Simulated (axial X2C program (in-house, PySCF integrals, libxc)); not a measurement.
## BiTi: relativistic diatomic calculation

- system: BiTi, single determinant with M_S = 5/2 and |Λ| = 3.
- method: PBE0, spin-free X2C-1e, Bi dyall-cv3z, Ti dyall-cv3z (cores contracted) (axial X2C program (in-house, PySCF integrals, libxc))

### Input
```
{"zs": [83, 22], "q": 0, "bas": ["dyall-cv3z", "dyall-cv3z"], "levels": ["PBE0", "HF", "TPSSh"], "cc": true, "r0": 2.87, "thr": -1.0, "nmax": 90, "npts": 10, "nst": 2, "ntry": 6}
```

The line is the task of a batch: nuclear charges, charge, bases, the levels to run, a first guess of the distance and further settings. This report covers PBE0 without spin-orbit coupling. The log is that of the reference distance 2.822 Å, started from orbitals converged before.

Hardware: 1 thread of AMD EPYC (Zen 5), 24 GiB of memory available, shared host.

The run was one of a batch that the task file lists, launched with:
```bash
python <driver script> task.json out
```

### Output
```
spin-free X2C-1e  PBE0
basis functions 271  fitting functions 1511  grid points 5805
iter        total energy     max residual
   1     -22388.977477889     2.50e-05
   2     -22388.977477902     1.25e-05
   3     -22388.977477906     8.64e-06
converged
one-electron -31295.70372962  Coulomb 9010.10497328  exact exchange -109.74999493  xc functional -336.03751017  nuclear repulsion 342.40878354
```

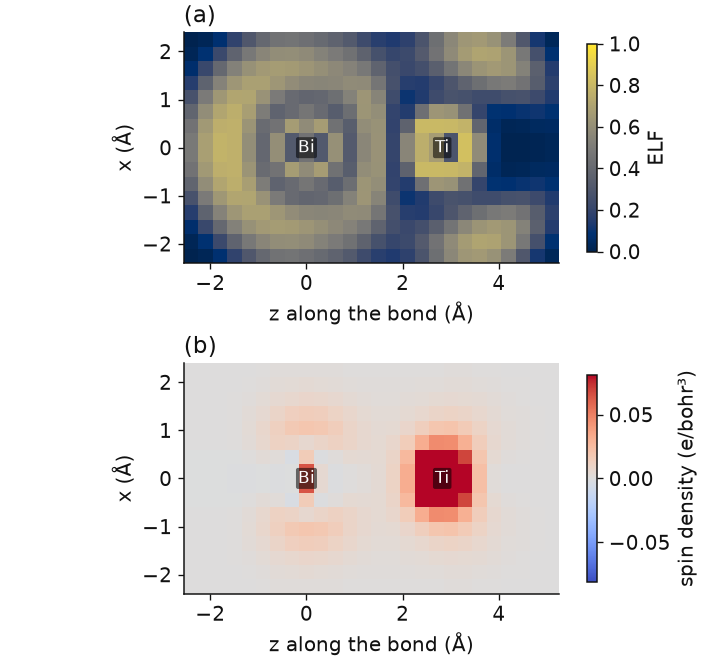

Figure 1. (a) electron localisation function; (b) spin density, in a plane that holds the axis, at 2.82 Å, on points 0.3 Å apart (one half computed, the other mirrored); the structure near the nuclei is finer than these points.

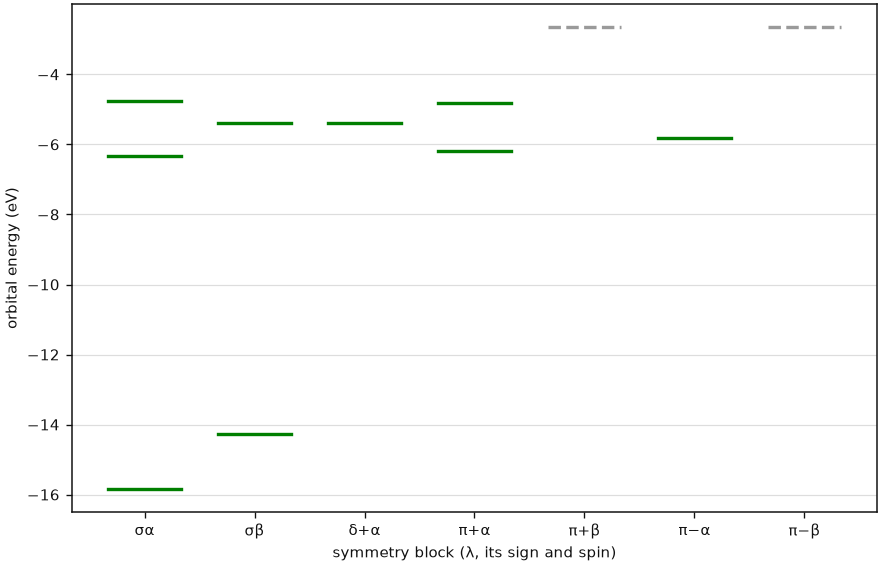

Figure 2. Orbital energies near the frontier at 2.82 Å, filled (solid) and empty (dashed); a label such as π−α means λ = −1 and α spin. The highest filled orbital (σα; 42 % Ti d, 40 % Ti s) lies at −4.75 eV, the lowest empty one (π+β; 72 % Bi p, 14 % Ti d) at −2.66 eV.

### Outcome

| quantity | value |
| --- | --- |
| outcome | not converged in a step after the SCF shown |
| largest ⟨S²⟩ along the curve | 8.76 |
| wall time | 7.8 s |
| peak memory | 0.74 GiB |

### Diagnosis

The SCF whose log is shown converged, but a later step did not. The run therefore gave no full result.
